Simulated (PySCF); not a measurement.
## Run report: C₇H₁₃NO, NMR shielding calculation

C₇H₁₃NO, computed with GIAO PBE0/6-31G* NMR shielding, non-relativistic, gas phase (PySCF 2.14.0).

The geometry comes from this level: GFN2-xTB. Figures and captions count atoms from 1; the log counts them from 0 in places.

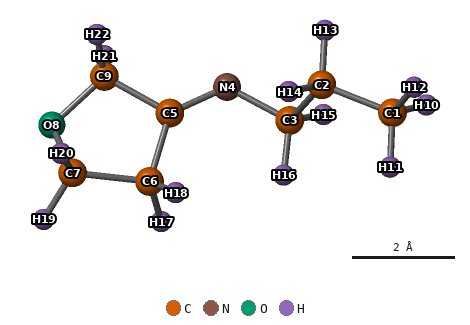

*The structure as given in the input (ball-and-stick view, seen at a tilt; atoms are numbered from 1 in the order of the input).*

Bond lengths as drawn: C–C 1.51 to 1.53 Å, C–H 1.09 to 1.10 Å, C–N 1.25 to 1.44 Å and C–O 1.41 Å.

Input file
```
{"job": {"xc": "PBE0", "basis": "6-31G*", "kind": "nmr", "pop": false}, "charge": 0, "multiplicity": 1}
C     -3.502580    -0.108475    -0.107259
C     -2.143425     0.552119     0.077499
C     -1.131897    -0.404129     0.716810
N      0.077910     0.309902     1.012140
C      1.135366     0.148167     0.361289
C      1.475227    -0.776520    -0.791665
C      2.851442    -0.258195    -1.216844
O      3.430334     0.313842    -0.060781
C      2.389350     0.932581     0.659951
H     -3.911671    -0.414240     0.852939
H     -3.418944    -0.989908    -0.739841
H     -4.199580     0.583659    -0.573528
H     -2.236739     1.431120     0.716680
H     -1.756071     0.882986    -0.889162
H     -1.528918    -0.750696     1.675768
H     -0.978890    -1.275505     0.063706
H      1.534697    -1.803923    -0.425325
H      0.741059    -0.729581    -1.594327
H      3.527381    -1.037005    -1.571199
H      2.742464     0.507486    -2.000760
H      2.643745     0.930340     1.720291
H      2.249331     1.975361     0.333704
```

The first line tells a small driver script what to run in PySCF; the rest is the geometry in Å.

Hardware: 1 CPU thread, shared host.

Launched with:
```bash
OMP_NUM_THREADS=1 python <driver script> task.json out
```

Log
```
coarse grid: 17816 points
cycle   1  E = -404.0189753712  dE =  1.207e+00  |g| = 6.511e-01  |ddm| = 4.244e+00
cycle   2  E = -403.9322731975  dE =  8.670e-02  |g| = 9.374e-01  |ddm| = 1.522e+00
cycle   3  E = -404.1104297895  dE = -1.782e-01  |g| = 1.393e-01  |ddm| = 9.328e-01
cycle   4  E = -404.1143225717  dE = -3.893e-03  |g| = 5.537e-02  |ddm| = 1.570e-01
cycle   5  E = -404.1149365809  dE = -6.140e-04  |g| = 1.847e-02  |ddm| = 6.219e-02
cycle   6  E = -404.1150075209  dE = -7.094e-05  |g| = 4.280e-03  |ddm| = 2.105e-02
cycle   7  E = -404.1150113736  dE = -3.853e-06  |g| = 5.249e-04  |ddm| = 3.939e-03
final grid: 170496 points
cycle   8  E = -404.0375703187  dE = -4.576e-05  |g| = 1.188e-02  |ddm| = 3.292e-02
cycle   9  E = -404.0375539405  dE =  1.638e-05  |g| = 1.522e-02  |ddm| = 2.354e-02
cycle  10  E = -404.0376031486  dE = -4.921e-05  |g| = 1.673e-03  |ddm| = 1.297e-02
cycle  11  E = -404.0376037370  dE = -5.885e-07  |g| = 1.744e-04  |ddm| = 1.768e-03
cycle  12  E = -404.0376037428  dE = -5.742e-09  |g| = 6.036e-05  |ddm| = 2.146e-04
cycle  13  E = -404.0376037435  dE = -7.697e-10  |g| = 2.577e-05  |ddm| = 9.601e-05
```

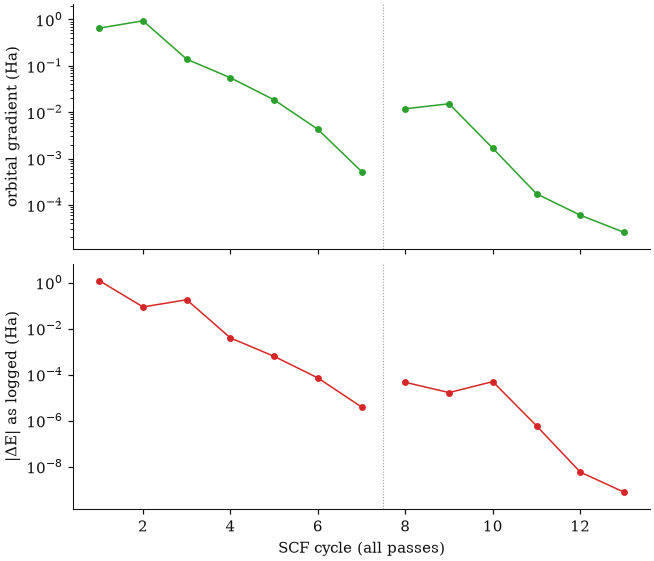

*Convergence of the self-consistent field: orbital gradient and size of the energy change against the SCF cycle. The dotted line marks the change from a coarse to the final integration grid.*

The first 7 cycles use a coarse grid, the final grid takes over at cycle 8, and the field converges after 13 cycles in all.

```
converged SCF energy = -404.0376037435

GIAO shielding tensors (ppm)
atom      isotropic    diamagn.    paramagn.     s11        s22        s33       span
  0 C      182.251     245.814     -63.563    173.838    177.216    195.698     21.860
  1 C      169.832     246.291     -76.458    155.897    171.483    182.116     26.219
  2 C      138.210     247.322    -109.112    118.227    131.565    164.837     46.610
  3 N      -51.357     324.196    -375.553   -355.966    -68.655    270.551    626.516
  4 C       30.835     245.803    -214.968    -47.178     43.773     95.909    143.087
  5 C      167.672     251.661     -83.990    157.163    168.216    177.637     20.473
  6 C      129.022     245.353    -116.331     89.908    119.099    178.059     88.150
  7 O      302.401     390.661     -88.260    242.989    307.379    356.835    113.846
  8 C      125.756     249.405    -123.649     99.277    114.628    163.363     64.086
  9 H       31.392      29.042       2.349     27.413     29.493     37.269      9.857
 10 H       31.412      29.337       2.075     27.177     30.256     36.803      9.626
 11 H       31.187      28.382       2.805     26.910     28.769     37.882     10.972
 12 H       30.336      31.387      -1.051     26.007     29.863     35.139      9.133
 13 H       31.117      31.975      -0.858     26.466     31.500     35.384      8.918
 14 H       28.419      32.099      -3.680     25.222     28.152     31.883      6.661
 15 H       28.967      33.190      -4.222     25.266     29.914     31.722      6.457
 16 H       30.044      31.292      -1.247     24.959     29.705     35.468     10.509
 17 H       30.199      32.315      -2.116     25.550     30.664     34.382      8.832
 18 H       28.036      28.675      -0.639     23.788     27.300     33.019      9.231
 19 H       28.380      29.302      -0.922     23.264     28.200     33.678     10.414
 20 H       28.062      29.052      -0.990     24.201     27.677     32.309      8.108
 21 H       28.290      29.569      -1.279     23.918     28.037     32.913      8.995
```

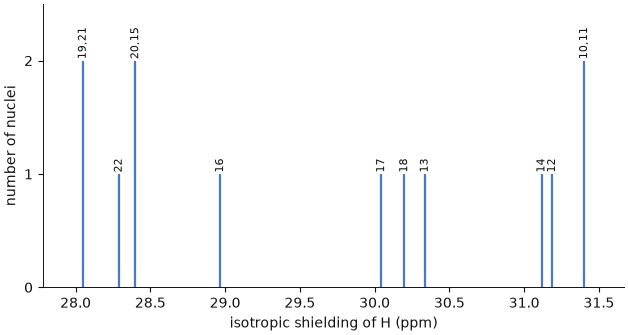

*Isotropic shieldings of the hydrogen nuclei in this fixed geometry, labelled by atom number; shielding grows to the right, so chemical shift grows to the left.*

The least shielded is H19 (28.0 ppm), the most shielded H11 (31.4 ppm).

Summary

```tsv
quantity	value
outcome	converged
total energy	−404.037604 hartree
HOMO	−6.58 eV
LUMO	0.29 eV
dipole moment	2.21 D
isotropic shielding, C	30.8 to 182.3 ppm
isotropic shielding, N	−51.4 ppm
isotropic shielding, O	302.4 ppm
isotropic shielding, H	28.0 to 31.4 ppm
wall time	21 s
peak memory	0.8 GiB
```

Hardware used: one thread of Arm Neoverse V1. The machine was shared with other jobs.
